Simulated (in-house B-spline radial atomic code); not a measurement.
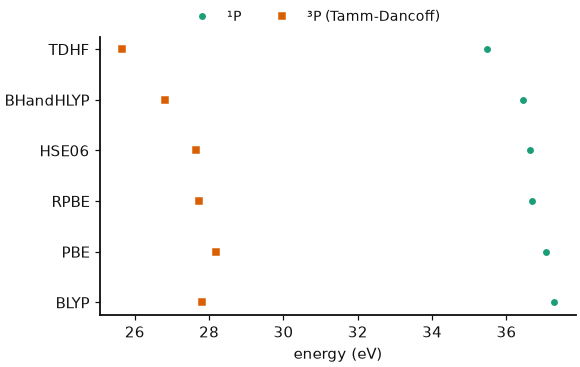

Mo¹²⁺ (Z = 42), configuration [Ar] 3d10 4s2. All runs are linear response, scalar-relativistic (spin-free X2C), without spin-orbit coupling, computed with an in-house B-spline radial code. The plot shows the lowest ¹P (full response) and ³P (Tamm-Dancoff) excitations, 4s→4p, by BHandHLYP, BLYP, HSE06, PBE, RPBE and TDHF.

Question: How far do the methods spread?

Answer: The ¹P energy runs from 35.5 eV (TDHF) to 37.3 eV (BLYP), the ³P energy from 25.7 eV (TDHF) to 28.2 eV (PBE). The gap between the two (full singlet less Tamm-Dancoff triplet) is smallest for PBE (8.89 eV) and largest for TDHF (9.83 eV).

Timing: 6 timed runs behind this took 1.3 to 2.3 s of wall time each (median 1.5 s), on one thread of Arm Neoverse N1. The hosts were shared, so the times are rough.
